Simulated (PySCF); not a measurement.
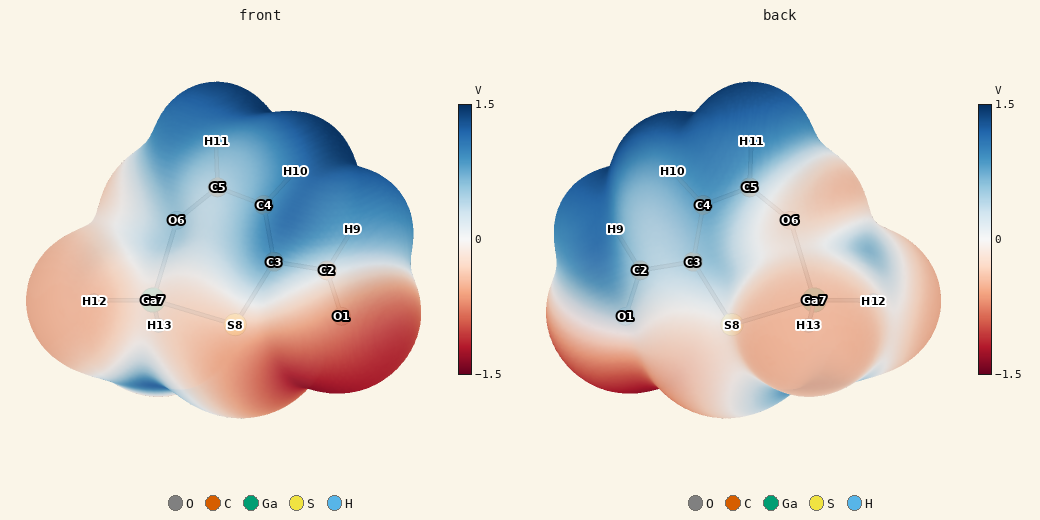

*C4H5GaO2S (SMILES O=CC1=CC=[O+][GaH2-][S]1). The molecular electrostatic potential painted on the density surface at 0.001 e/bohr³, seen from the front and from behind; the colour scale runs from red (negative) to blue (positive).*

Geometry: GFN2-xTB.

The calculation used PySCF, PBE0/def2-SVPD, SCF density, gas phase.

Input

```
{"job": {"kind": "uv", "xc": "PBE0", "basis": "def2-SVPD", "nstates": 8, "ntriplets": 3}, "charge": 0, "multiplicity": 1}
O      3.305082    -0.751406    -0.014291
C      2.488392     0.019687    -0.421513
C      1.023742    -0.055905    -0.132798
C      0.216588     0.924657    -0.700566
C     -1.160752     1.038625    -0.561324
O     -1.908777     0.267556     0.110492
Ga    -1.757051    -1.269325     1.199617
S      0.611174    -1.363821     0.861522
H      2.761795     0.878192    -1.065289
H      0.706689     1.670388    -1.311051
H     -1.654761     1.870744    -1.077299
H     -2.129326    -0.828392     2.632478
H     -2.507183    -2.400515     0.462292
```

Run with:

```sh
OMP_NUM_THREADS=1 python probes_run.py task.json out
```

### Describe the electrostatic potential map.

The most negative region (about −1.3 V, or −30 kcal/mol for a unit charge) lies over O1, the most positive (about +1.5 V, or +35 kcal/mol for a unit charge) over the C and H atoms. O1 is a likely acceptor of a hydrogen bond.

### What dipole moment does the calculation give?

Its dipole moment is 4.36 D.

Time and hardware: the TDDFT PBE0/def2-SVPD run behind this (13 atoms in its input) took 97 s of wall time on one thread of Arm Neoverse N1, with a peak memory of 0.94 GiB. The host was shared, so the time is rough.
